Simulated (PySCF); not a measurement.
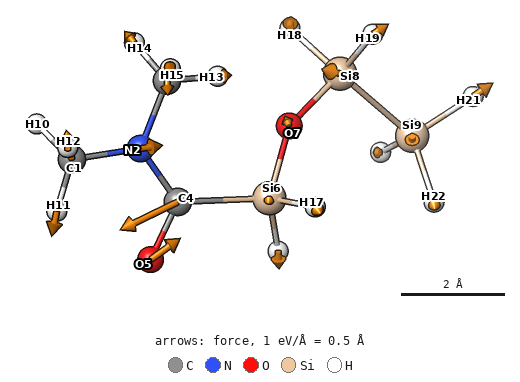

Starting geometry of C3H13NO2Si3 with the computed forces as orange arrows. Style: ball-and-stick. Shown at a tilt.

The start comes from GFN2-xTB. Its atoms were then displaced at random by about 0.01 Å.

All numbers below come from PBE0-D3(BJ)/def2-SVP geometry optimisation, gas phase (PySCF 2.14.0, density-fitted response routines). 

Is this structure relaxed? If not, where do the atoms go?

Answer. It isn't relaxed: the largest force vector, on a C atom, is 2.64 eV/Å. The final displacements have little in common with the starting forces (cosine between the two patterns 0.01). An H atom moves most after the best rigid fit: 1.21 Å. Largest moves by element: H 1.21 Å, Si 0.64 Å, O 0.57 Å, C 0.50 Å, N 0.07 Å. Near-neighbour distances that change, for instance: Si–Si 2.284 → 2.351 Å, O–Si 1.620 → 1.672 Å, H–Si 1.448 → 1.496 Å, C–H 1.067 → 1.097 Å. Bond angles that change, for instance: Si–O–Si 154.1° → 141.6°, O–C–Si 115.5° → 106.8°, Si–Si–H 118.4° → 110.7°. Among other motions, groups turn about C–Si by about 30°, Si–Si by about 25°. Over 15 geometry steps the energy falls by 0.480 eV. The run took 6.2 min on 1 thread of Arm Neoverse V2, with other jobs on the host.
